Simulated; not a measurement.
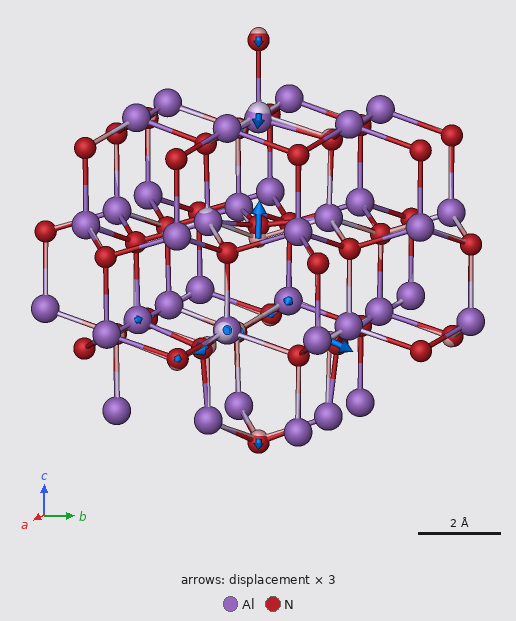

A relaxation of a defect cell of composition Al47N48 (cell charge −3). The starting structure is drawn faded, the final one solid; blue arrows show the displacements, 3 times their true length.

Style: ball-and-stick. Shown: the atoms within 5.8 Å of the atom that moves most (axes of the cell of the calculation (origin shifted)), slightly off an axis.

The calculation used DFT, PBEsol, PAW, plane waves. Set-up: plane-wave cutoff 420 eV; k-point mesh 1 × 1 × 1; mesh shifted by (0.25, 0.25, 0.25); no spin polarisation; atoms relaxed in a fixed cell; force threshold 0.03 eV/Å; at most 80 steps.

Question: Which element moves most?

Answer: Nitrogen: up to 0.32 Å, against 0.13 Å for aluminium.

Question: What did the optimiser do to the structure, and how much energy did it gain?

Answer: The energy falls by 3.398 eV per cell of the calculation in 4 geometry steps. The largest force component goes from 3.3 to 0.03 eV/Å. An N atom moves most: 0.32 Å along +c. By element the largest moves are N 0.32 Å, Al 0.13 Å. The lattice vectors keep their values. Some distances before and after: Al–N 1.967 → 1.793 Å, Al–N 1.916 → 1.794 Å, Al–N 1.895 → 1.795 Å, Al–N 1.843 → 1.939 Å. Among the angles between lasting bonds that change: N–Al–N 110.3° → 100.3°, Al–N–Al 109.2° → 118.2°, N–Al–N 108.4° → 100.3°. Cost: 17 s on 1 × NVIDIA H100 80GB HBM3 with 4 threads of AMD EPYC 7R13 Processor, peak memory 1.2 GiB.

Limits of the set-up: the cell is charged, on a uniform background, and energies carry no finite-size correction.
